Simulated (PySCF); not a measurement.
# C2HFZn (SMILES C#[C][Zn][F]) at HF/6-31G(d) (density fitting, spherical functions)

What is the vertical ionisation energy of C2HFZn at HF/6-31G* (density fitting, spherical functions)? The job is set up through a Python script.

The results are computed with PySCF 2.14.0.

2 further runs of the same task are left out: 2 set aside as unsound or not needed.

### 1 The system as given

C2HFZn has 5 atoms, charge 0, and is taken as a singlet. SMILES: `C#[C][Zn][F]`. The shape comes from GFN2-xTB, which is rough for such elements, and wasn't checked as a minimum.

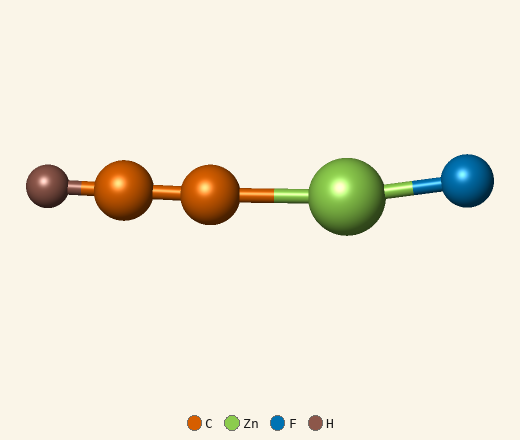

Viewed from a chosen angle; carbon orange, zinc green, fluorine blue, hydrogen brown.

### 2 The energy at HF/6-31G(d) (density fitting, spherical functions)

calc.py

```python
from pyscf import gto
from pyscf import df

mol = gto.M(
    atom='''
C      0.997540     0.869350     0.890080
C      0.277390     0.242890     0.165350
Zn    -0.881400    -0.781080    -0.915720
F     -2.020830    -1.752890    -1.669210
H      1.627300     1.421730     1.529500
''',
    basis='6-31g*',
    max_memory=1860,
    verbose=3,
    charge=0,
)

hf = mol.RHF()
hf = hf.density_fit(auxbasis=df.aug_etb(mol, beta=2.0))
hf.conv_tol = 1e-10
hf.kernel()
if not hf.converged:
    hf = hf.newton().run(hf.mo_coeff, hf.mo_occ)

e_tot = hf.e_tot
print('Final energy', e_tot)
```

The run is started by

```
$ OMP_NUM_THREADS=1 python calc.py
```

The log of the run:

```text
converged SCF energy = -1953.2190807569
Final energy -1953.2190807568968
```

Wall time 1.2 s (1 thread of Intel Xeon 6975P-C (Granite Rapids), shared host); peak memory 0.17 GiB.

### 3 The doublet cation at the same level

run.py

```python
from pyscf import gto, scf
from pyscf import df

mol = gto.Mole()
mol.atom = [
    ('C', (0.997540, 0.869350, 0.890080)),
    ('C', (0.277390, 0.242890, 0.165350)),
    ('Zn', (-0.881400, -0.781080, -0.915720)),
    ('F', (-2.020830, -1.752890, -1.669210)),
    ('H', (1.627300, 1.421730, 1.529500)),
]
mol.verbose = 3
mol.charge = 1
mol.max_memory = 1860
mol.spin = 1
mol.basis = '6-31g*'
mol.build()

mf = scf.UHF(mol)
mf = mf.density_fit(auxbasis=df.aug_etb(mol, beta=2.0))
mf.conv_tol = 1e-10
mf.kernel()
if not mf.converged:
    mf = mf.newton().run(mf.mo_coeff, mf.mo_occ)

etot = mf.e_tot
print('Final energy', etot)
```

The run is started by

```
$ OMP_NUM_THREADS=1 python run.py
```

The log of the run:

```text
converged SCF energy = -1952.87992556442  <S^2> = 0.75413096  2S+1 = 2.0041267
Final energy -1952.8799255644212
```

Wall time 1.8 s (1 thread of Intel Xeon 6975P-C (Granite Rapids), shared host); peak memory 0.15 GiB.

### 4 What came out

Level: HF/6-31G* (density fitting, spherical functions).

```
                                          quantity           value
                      singlet C2HFZn: total energy  -1953.21908 Eh
                     singlet C2HFZn: dipole moment          1.99 D
                       singlet C2HFZn: HOMO energy       -10.69 eV
                       singlet C2HFZn: LUMO energy         1.94 eV
                     singlet C2HFZn: HOMO–LUMO gap        12.63 eV
                      doublet cation: total energy  -1952.87993 Eh
doublet cation: HOMO energy (highest over α and β)       -19.37 eV
 doublet cation: LUMO energy (lowest over α and β)        -7.97 eV
                              doublet cation: ⟨S²⟩           0.754
vertical ionisation energy (to the doublet cation)        9.229 eV
```

What this shows: The vertical ionisation energy comes to 9.23 eV (890 kJ/mol). The negative HOMO energy of the first species, 10.69 eV, lies 1.46 eV above that difference. Mulliken charges (singlet C2HFZn) run from -0.67 on F4 to +1.12 on Zn3.
